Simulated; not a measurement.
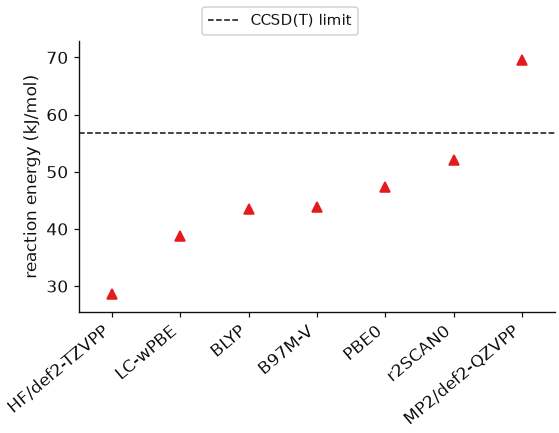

Electronic reaction energy of GeICl₃ ([Cl][Ge]([Cl])([Cl])[I]) + H₂ ([H][H]) → GeHCl₃ ([Cl][GeH]([Cl])[Cl]) + HI (I) (SMILES in brackets) at several levels (functionals in def2-TZVPP unless a basis is named), isolated molecules at PBE0-D4 triple-zeta geometries, minima by their frequencies, no zero-point or thermal terms. The line is frozen-core CCSD(T) at the basis limit (MP2 extrapolated from triple and quadruple zeta, plus CCSD(T) less MP2 in a smaller set). No dispersion term is added to LC-wPBE, BLYP, PBE0 and r2SCAN0. The distance of MP2/def2-QZVPP to the limit includes basis error. Core potentials past Kr. The limit lies 8.6 kJ/mol from CCSD(T)/def2-TZVPP, so the line itself is uncertain by a part of that.

Q: What do zero-point energy and temperature add?

A: Zero-point change 6.7 kJ/mol; at 298.15 K and 1 bar the CCSD(T) limit plus thermal terms gives an enthalpy of reaction of 58.8 and a free energy of 51.5 kJ/mol (harmonic PBE0-D4 modes, ideal gas).

Q: What range do the values span, the line included?

A: From 28.7 kJ/mol (HF/def2-TZVPP) to 69.6 kJ/mol (MP2/def2-QZVPP).

Caveats: no scalar relativity up to krypton; outer-core shells are correlated without core-valence functions, which makes the correlated values less sure; spin-orbit coupling is left out, and with I it can shift these values.
